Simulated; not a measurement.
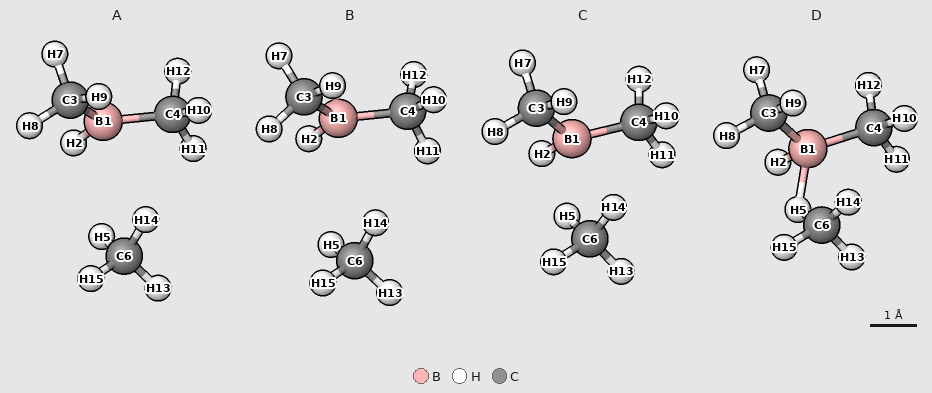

4 geometries from one relaxation of C3H11B (started from a transition state, displaced along its imaginary mode), in shuffled order. Style: ball-and-stick. Shown at a tilt.

The calculation used RKS PBE0-D4/def2-TZVP. Settings: force threshold 0.005 eV/Å; at most 200 steps.

**Order the frames from highest to lowest energy.**

D, C, A, B. They are steps 0, 3, 6, 17, at +20.8 kcal/mol, +6.40 kcal/mol, +0.55 kcal/mol relative to the last. The energy falls by 20.8 kcal/mol in 15 accepted moves (17 points after the start). Largest force component: 2.1 eV/Å at the start, 0.0018 eV/Å at the end. The line search rejected the trial steps at points 8, 15 of the run, counted from 0. The largest moves after the best rigid fit, 0.85 Å, are those of H13 and H15. Largest moves by element: H 0.85 Å, C 0.80 Å, B 0.72 Å. Some distances before and after: B1–C6 1.914 → 3.405 Å, B1–H5 1.368 → 2.822 Å, B1–C3 1.595 → 1.559 Å, C6–H14 1.102 → 1.090 Å. Bonds break: B1–H5 (1.37 → 2.82 Å). Among the angles between lasting bonds that change: H5–C6–H14 133.8° → 109.9°, H5–C6–H13 97.8° → 109.3°, H2–B1–C3 111.4° → 117.7°.

Cost: the PBE0-D4/def2-TZVP run behind this (15 atoms in its input) needed 71 s of wall time on 4 threads of Arm Neoverse N1. Command: `dft run in.yaml --threads 4 --pin off --events-out ev --progress --plain --max-ram 9574MiB`. The host was shared with other jobs. The program was a development build.
